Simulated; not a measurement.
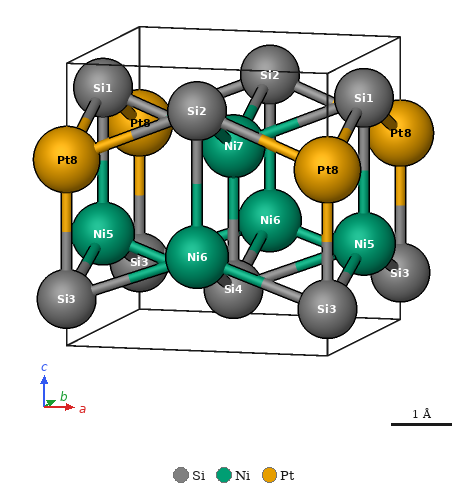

**Figure 1.** The input geometry (ball-and-stick view of the cell of the calculation, seen slightly off an axis; atoms are numbered from 1 in the order of the input). Near neighbours in the crystal (not all of them lie inside the picture): Si has 4 Ni at 2.33 to 2.49 Å and 2 Pt at 2.38 to 2.46 Å; Si has 6 Ni at 2.38 to 2.44 Å; Ni has 6 Si at 2.33 to 2.49 Å; Pt has 6 Si at 2.38 to 2.46 Å.

# Run report: Ni$_{3}$PtSi$_{4}$, single-point calculation

Ni$_{3}$PtSi$_{4}$ (P4mm, 8 atoms in the cell), set up with DFT, PBE-sol, plane waves, PAW.

The structure was made by a generator, so it may or may not be a known phase.

### Input
```yaml
crystal:
  lattice:
    - [4.575913574, 0.0, 0.0]
    - [0.0, 4.575913574, 0.0]
    - [0.0, 0.0, 4.8189229978]
  atoms:
    - { symbol: Si, position: [0.0, 0.5, 0.8486492925] }
    - { symbol: Si, position: [0.5, 0.0, 0.8486492925] }
    - { symbol: Si, position: [0.0, 0.0, 0.1655845651] }
    - { symbol: Si, position: [0.5, 0.5, 0.1539218638] }
    - { symbol: Ni, position: [0.0, 0.5, 0.332127237] }
    - { symbol: Ni, position: [0.5, 0.0, 0.332127237] }
    - { symbol: Ni, position: [0.5, 0.5, 0.6597347309] }
    - { symbol: Pt, position: [0.0, 0.0, 0.6591715918] }
basis:
  ecutwfc: 420
kpoints:
  mp_grid: { grid: [8, 8, 8] }
hamiltonian:
  xc: PBE-sol
scf:
  occupations: { method: gaussian, width: 0.1 }
  max_iter: 80
output:
  forces: true
  eigenvalues: true
  stress: true
```

Run as:
```bash
dft run input.yaml --threads 4 --pin off --max-ram 8192MiB --backend cpu --events-out ev --progress --plain --runs-dir out
```

### What the program printed
```
Error: YAML parse error: error: line 20 column 7: hamiltonian.xc: unknown variant `PBE-sol`, expected one of `lda`, `lda-pw`, `pw92`, `pbe`, `pbesol`, `rpbe`, `revpbe`, `blyp`, `pbe0`, `revpbe0`, `b3lyp`, `b3lyp5`, `hse06`, `wpbeh`, `hiss`, `lc_wpbe`, `cam_b3lyp`, `hf`, `r2scan`, `r2scanh`, `r2scan0`, `r2scan50`
  --> <input>:20:7
   |
18 |   mp_grid: { grid: [8, 8, 8] }
19 | hamiltonian:
20 |   xc: PBE-sol
   |       ^ hamiltonian.xc: unknown variant `PBE-sol`, expected one of `lda`, `lda-pw`, `pw92`, `pbe`, `pbesol`, `rpbe`, `revpbe`, `blyp`, `pbe0`, `revpbe0`, `b3lyp`, `b3lyp5`, `hse06`, `wpbeh`, `hiss`, `lc_wpbe`, `cam_b3lyp`, `hf`, `r2scan`, `r2scanh`, `r2scan0`, `r2scan50`
21 | scf:
22 |   occupations: { method: gaussian, width: 0.1 }
   |
```

### What the run reported

- outcome: refused by the program
- space group (tolerance 0.01 Å): P4mm (99)
- hardware: 4 threads of Intel Xeon @ 2.70GHz, 189 GiB of memory available, shared host

### Diagnosis

A setting was made wrong on purpose: an unknown functional (`hamiltonian.xc`). The program refused the input: “YAML parse error: error: line 20 column 7: hamiltonian.xc: unknown variant `PBE-sol`, expected one of `lda`, `lda-pw`, `pw92`, `pbe`, `pbesol`, `rpbe`, `revpbe`, `blyp`, `pbe0`, `revpbe0`, `b3lyp`, `b3lyp5`, `hse06`, `wpbeh`, `hiss`, `lc_wpbe`, `cam_b3lyp`, `hf`, `r2scan`, `r2scanh`, `r2scan0`, `r2scan50` …”

Cost: the run behind this (8 atoms in its input) lasted 0.05 s of wall time on 4 threads of Intel Xeon at 2.7 GHz. The machine was shared, and the program was a development build.
